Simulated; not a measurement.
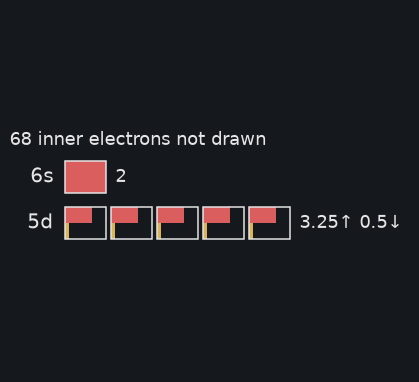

The outer shells as the input fills them: a box for each of the 2l + 1 orbitals, shaded by the share of the shell that is filled, up spin in the upper half and down spin in the lower, with the electron count at the right.

Atomic calculation, with input and output: W (charge +0.25)

System: W with charge +0.25 in the configuration [Xe] 4f14 5d3.75 6s2 (5d: 3.25 up, 0.5 down).
Method: scalar-relativistic Kohn-Sham, SCAN, spin-polarised, spherical densities, finite nucleus (the in-house radial solver).

### The input
```
Z 74
configuration [Xe] 4f14 6s2 5d3.25 5d0.5
relativity scalar-relativistic
functional scan,scan
spin polarised
nucleus finite rms 5.3658 fm
c 137.035999084
```

Energies in input and log are in hartree, lengths in bohr (the nuclear radius in fm).

### The program's output
```
1s      1   1.0000       -2556.37769626
2s      1   1.0000        -442.26809284
2p      1   3.0000        -386.68675456
3s      1   1.0000        -102.34974263
3p      1   3.0000         -85.78544650
3d      1   5.0000         -66.70075528
4s      1   1.0000         -21.38553036
4p      1   3.0000         -15.92685765
4d      1   5.0000          -8.98485340
4f      1   7.0000          -1.32864871
5s      1   1.0000          -3.04881643
5p      1   3.0000          -1.71513957
6s      1   1.0000          -0.31154713
5d      1   3.2500          -0.26994158
1s      2   1.0000       -2556.37750710
2s      2   1.0000        -442.26495331
2p      2   3.0000        -386.68368931
3s      2   1.0000        -102.34904569
3p      2   3.0000         -85.78442653
3d      2   5.0000         -66.69823847
4s      2   1.0000         -21.38013903
4p      2   3.0000         -15.92154548
4d      2   5.0000          -8.97813230
4f      2   7.0000          -1.31647281
5s      2   1.0000          -2.99946927
5p      2   3.0000          -1.65688502
6s      2   1.0000          -0.26296586
5d      2   0.5000          -0.19678287
Etot -16142.409909540436
Ekin 17781.533110629513
Encl -39901.500895270365
Eh 6301.52945881785
Exc -323.9715837174353
err 4.8296063636815225e-06
it 23
```

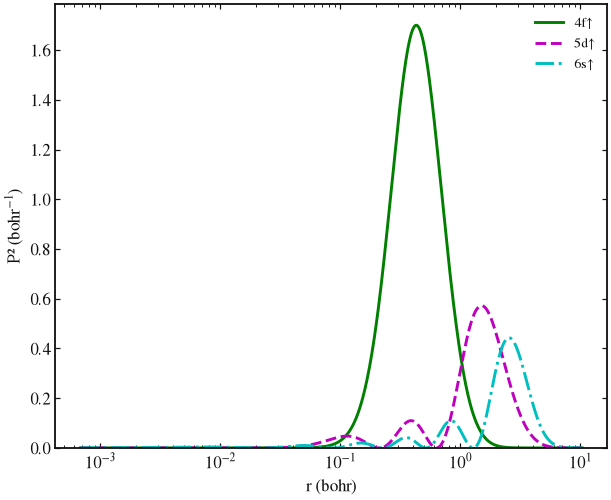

The radial probability densities P² of 5d up, 4f up and 6s up. 4f up: outer maximum at 0.429 bohr, ⟨r⟩ = 0.609 bohr, 0 nodes, eigenvalue −36.2 eV; 5d up: outer maximum at 1.50 bohr, ⟨r⟩ = 2.00 bohr, 2 nodes, eigenvalue −7.35 eV; 6s up: outer maximum at 2.55 bohr, ⟨r⟩ = 2.97 bohr, 5 nodes, eigenvalue −8.48 eV.

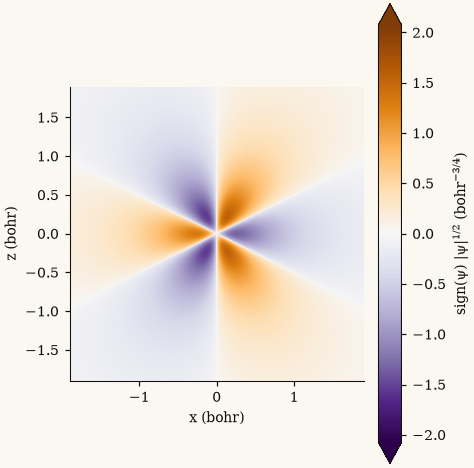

One occupied orbital of down spin is shown. In the xz plane through the nucleus, the colour gives the signed square root of ψ. The radial function comes from the spherical calculation and is multiplied by a real spherical harmonic; the overall sign is chosen so that the largest lobe of P(r) is positive; at the scalar-relativistic level it is the large component. It is 4f(xz²) of down spin. It has the nodal plane yz and two cones about z and no radial node. The maximum of P² lies at 0.429 bohr, ⟨r⟩ = 0.605 bohr, 90 % of the charge lies within 1.00 bohr, and the eigenvalue is −35.8 eV, with 7 electrons in the shell for this spin.

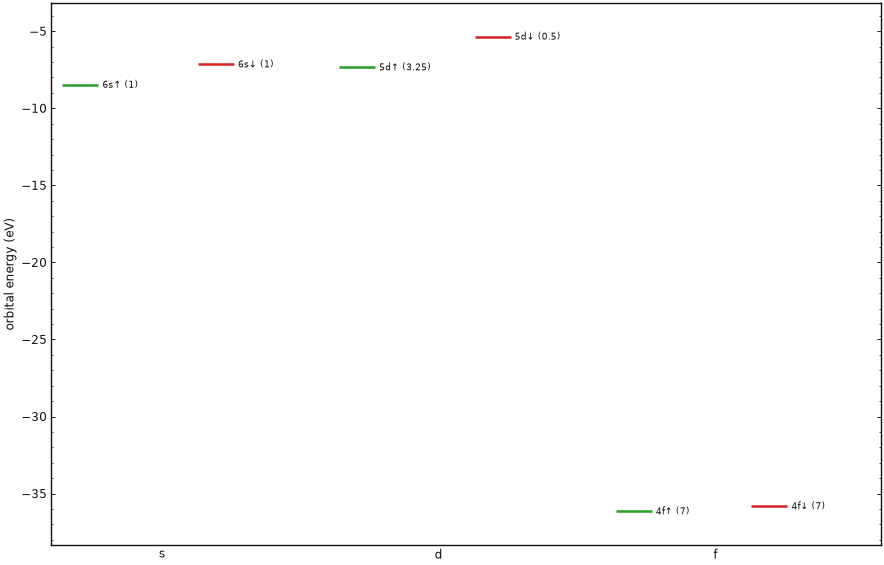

The outer levels are drawn (occupations in brackets, up spins at the left of each column and down spins at the right). The highest occupied level is 5d down at −5.35 eV. From the top down the occupied levels run 5d down (−5.35 eV), 6s down (−7.16 eV), 5d up (−7.35 eV), 6s up (−8.48 eV), 4f down (−35.8 eV), 4f up (−36.2 eV). The largest exchange splitting (down less up) among the shells drawn in both spins is that of 5d, 1.99 eV.

### Key numbers

```tsv
quantity	value
outcome	converged
total energy	−16142.4099 hartree
kinetic energy	17781.5331 hartree
electron–nucleus energy	−39901.5009 hartree
Hartree energy	6301.5295 hartree
exchange–correlation energy	−323.971584 hartree
radius at density 0.001 e/bohr³	4.67 bohr
SCF iterations	23
hardware	1 CPU thread, shared host
wall time	0.61 s
```
